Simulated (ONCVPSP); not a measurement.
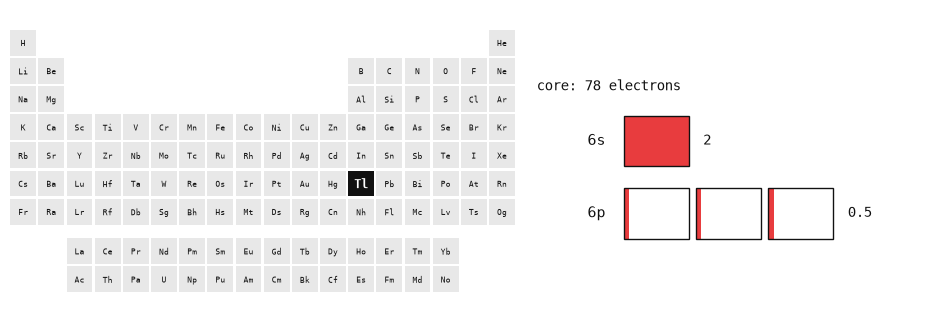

Figure 1. Left, the place of thallium in the periodic table; right, the valence shells of the reference configuration: a box for each of the 2l + 1 orbitals, shaded by the share of the shell that is filled, with the electron count at the right.

Pseudopotential generation for Tl

- system: thallium (Tl, Z = 81), core [Xe] 4f14 5d10, reference valence 6s2 6p0.5 (an ion of charge +0.5), valence charge 3.
- method: ONCV potential, PBEsol, scalar-relativistic, made with ONCVPSP 4.0.1

## Input
```
# ATOM AND REFERENCE CONFIGURATION
# atsym  z   nc   nv     iexc    psfile
  Tl 81.00   13    2  -116133      upf
#
#   n    l    f
    1    0    2.00
    2    0    2.00
    2    1    6.00
    3    0    2.00
    3    1    6.00
    3    2   10.00
    4    0    2.00
    4    1    6.00
    4    2   10.00
    4    3   14.00
    5    0    2.00
    5    1    6.00
    5    2   10.00
    6    0    2.00
    6    1    0.50
#
# PSEUDOPOTENTIAL AND OPTIMIZATION
# lmax
    1
#
#   l,   rc,      ep,       ncon, nbas, qcut
    0    1.70    0.00    4    8    4.20
    1    2.60    0.00    4    8    2.70
#
# LOCAL POTENTIAL
# lloc, lpopt,  rc(5),   dvloc0
    4    3    1.65    0.00
#
# VANDERBILT-KLEINMAN-BYLANDER PROJECTORs
# l, nproj, debl
    0    2    2.10
    1    3    3.00
#
# MODEL CORE CHARGE
# icmod, fcfact, rcfact
    0    0.00    0.00
#
# LOG DERIVATIVE ANALYSIS
# epsh1, epsh2, depsh
   -2.00    5.00    0.02
#
# OUTPUT GRID
# rlmax, drl
    6.00    0.01
#
# TEST CONFIGURATIONS
# ncnf
    4
# nvcnf
#   n    l    f
    2
    6    0    2.00
    6    1    1.00
#
    2
    6    0    2.00
    6    1    0.00
#
    2
    6    0    1.00
    6    1    0.00
#
    2
    6    0    0.00
    6    1    3.00
#
```

Hardware: 1 CPU thread, shared host.

Command:
```bash
oncvpsp.x < Tl.dat > Tl.out
```

## The program's output (extracts)
```
ONCVPSP  (Optimized Norm-Conservinng Vanderbilt PSeudopotential)
scalar-relativistic version 4.0.1

#   n    l    f        energy (Ha)
    1    0    2.00    -3.1462020E+03
    2    0    2.00    -5.6028591E+02
    2    1    6.00    -4.8188204E+02
    3    0    2.00    -1.3382436E+02
    3    1    6.00    -1.1126532E+02
    3    2   10.00    -8.7908243E+01
    4    0    2.00    -2.9952936E+01
    4    1    6.00    -2.2559431E+01
    4    2   10.00    -1.3901315E+01
    4    3   14.00    -4.3181265E+00
    5    0    2.00    -4.9416349E+00
    5    1    6.00    -2.9222992E+00
    5    2   10.00    -6.9480514E-01
    6    0    2.00    -4.7077975E-01
    6    1    0.50    -1.8728388E-01

Reference configufation results
  iterations    25
  all-electron total energy (Ha)   -2.02404012D+04

Begin loop to  construct optimized pseudo wave functions
and semi-local pseudopoentials for all angular momenta

   Wellstate for l =  0  n =  8
     eigenvalue =   1.6292
     asymptotic potential =   2.1292
     half-point radius =  4.3121

Calculating optimized projector #   1

 for l=   0

    Fraction of norm inside rc  0.178113
    Optimizing pswf for qcut=   4.21 a_B^-1,  ecut=   8.87 Ha

optimize: ERROR ps0norm > uunorm, code will stop
```

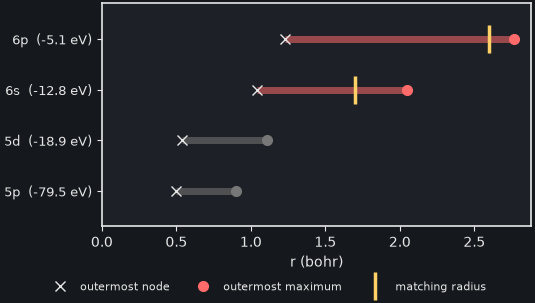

Figure 2. Outer shells of the all-electron reference atom: each bar runs from the outermost node (or the nucleus) to the outermost maximum of u(r); the tick is the radius chosen for the pseudo-wave. Shells without a tick have no pseudo-wave of their own. Levels, nodes and maxima are from ld1.x, scalar-relativistic.

- Radii against the shells: 6s: 1.70 bohr, between node and maximum; 6p: 2.60 bohr, between node and maximum.

## What the run reported

```
quantity                value
 outcome  ended with an error
```

## Diagnosis

The generator stopped with the message “optimize: ERROR ps0norm > uunorm, code will stop”. In words: the continuity conditions at rc already need more norm inside rc than the all-electron wave has, so norm conservation cannot be met. It was at work on the s channel when it stopped.

Timing: the ONCVPSP run behind this lasted 0.29 s of wall time on one thread (processor not recorded).
